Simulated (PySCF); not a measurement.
## Electronic structure of C4H12F2OSi2 in real space

Input

```
{"job": {"kind": "nmr", "xc": "PBE0", "basis": "pcSseg-1"}, "charge": 0, "multiplicity": 1}
C     -1.896850     1.842336     0.414341
C     -1.640968     0.343993     0.433298
O     -0.374685     0.099438    -0.139462
C      0.200402    -1.183985     0.104400
C     -0.471284    -2.295053    -0.690422
Si     2.022833    -0.820927    -0.380020
Si     2.066189     1.444737    -0.027186
F      3.596914     1.951452    -0.063822
F      1.713709     1.817956     1.496205
H     -1.888272     2.205647    -0.609531
H     -2.861779     2.060751     0.863320
H     -1.116757     2.352744     0.972354
H     -1.654710    -0.030396     1.468163
H     -2.422169    -0.182977    -0.133624
H      0.107375    -1.414934     1.177551
H     -1.490980    -2.474827    -0.352079
H     -0.496063    -2.031210    -1.744868
H      0.096738    -3.214224    -0.574792
H      2.225962    -1.184467    -1.790757
H      2.916648    -1.708613     0.385341
H      1.358826     2.439499    -0.808880
```

Command:

```sh
OMP_NUM_THREADS=1 python probes_run.py task.json out
```

Geometry: GFN2-xTB.

Theory: PBE0/pcSseg-1, SCF density, gas phase, non-relativistic in PySCF.

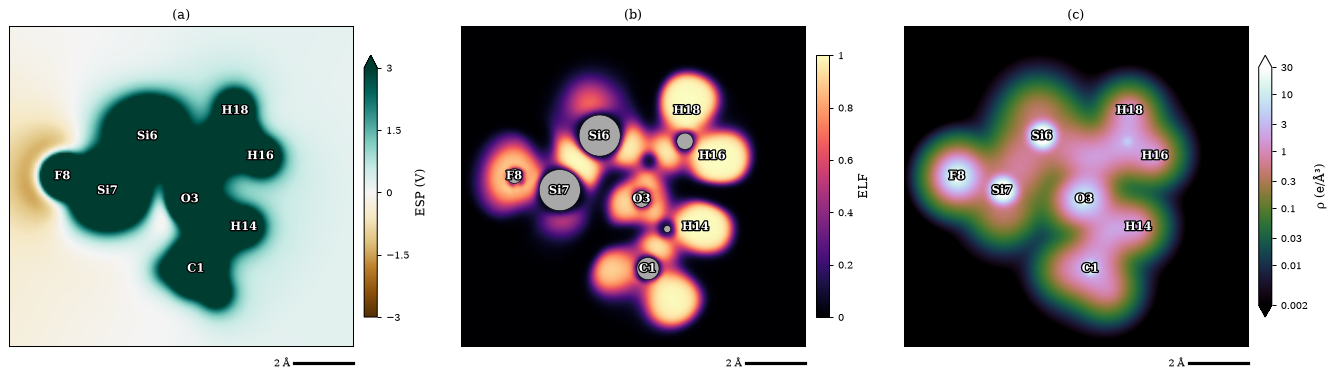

Figure 1. (a) molecular electrostatic potential; (b) ELF; (c) electron density on the plane of atoms Si6, Si7 and F8. Grey discs cover the atomic cores in the ELF map.

Question: What does the map show?

Answer: The section cuts through C, O, Si, F and H sites.
Si–F (1.61 Å): ρ is about 1.1 e/Å³ halfway; the ELF peaks at about 0.85 in the valence shell of F, 0.6 Å from its nucleus, and is about 0.45 at the midpoint.
Si–Si (2.29 Å): the density is about 0.72 e/Å³ at the midpoint; the ELF peaks at about 1 between the atoms: localised, covalent bonding.
The ELF also peaks beside F8, away from the bonds: lone-pair regions.
In this plane, outside the dense part of the molecule, the potential is most negative (−1.5 V) near F8.

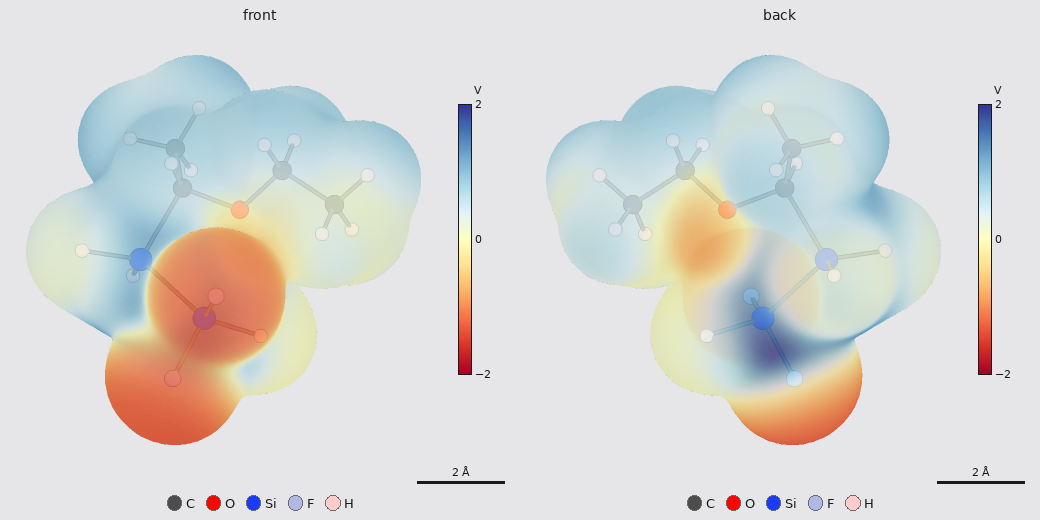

Figure 2. The electrostatic potential painted on the density surface at 0.002 e/bohr³, seen from the front and from behind; red is negative and blue positive.

Question: Describe the electrostatic potential map.

Answer: The most negative region (about −1.3 V, or −30 kcal/mol for a unit charge) lies over F8, the most positive (about +1.6 V, or +37 kcal/mol for a unit charge) over Si7.

Timing: the PBE0/pcSseg-1 NMR shielding run behind this (21 atoms in its input) needed 61 s of wall time on one thread of Arm Neoverse V2, with a peak memory of 1.1 GiB. The host was shared with other jobs, which can slow a run.
